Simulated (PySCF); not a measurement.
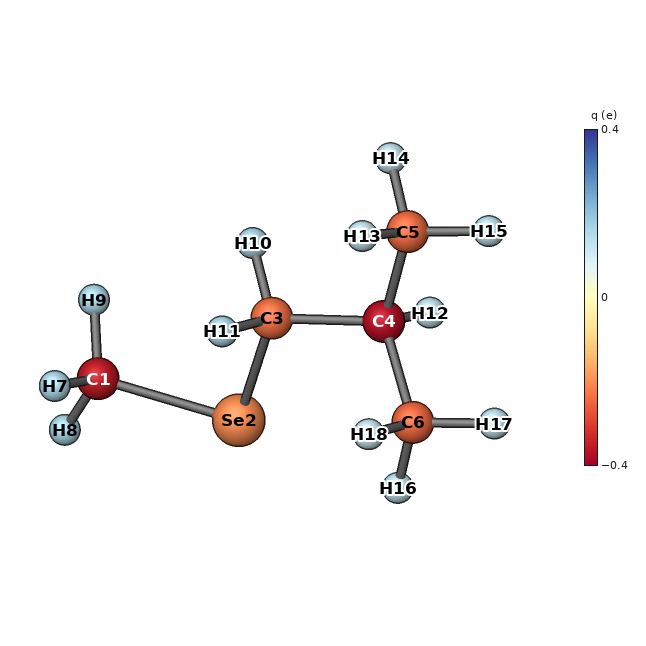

Atoms are coloured by their Mulliken charges. Computed geometry: PBE0-D3(BJ)/def2-SVP optimisation. No frequency run is at hand to confirm it as a minimum. Properties computed with PBE0/pcSseg-1 in acetone (IEF-PCM) (PySCF 2.14.0).

Which atom carries the highest charge (most positive or least negative)?

Answer. H7, H8, H10 (0.16 e).

And the lowest?

Answer. C4 (−0.37 e).

List the Mulliken charges.

```
atom  value (e)
  C1      −0.35
 Se2      −0.20
  C3      −0.23
  C4      −0.37
  C5      −0.24
  C6      −0.24
  H7       0.16
  H8       0.16
  H9       0.15
 H10       0.16
 H11       0.15
 H12       0.13
 H13       0.11
 H14       0.12
 H15       0.12
 H16       0.13
 H17       0.12
 H18       0.11
```

Mulliken values depend strongly on the basis set and can even reverse the polarity of a bond.

Time and hardware: the PBE0/pcSseg-1 NMR shielding run behind this (18 atoms in its input) took 14 s on one thread of AMD EPYC 9R45, with a peak memory of 1 GiB. The host was shared, so the time is rough.
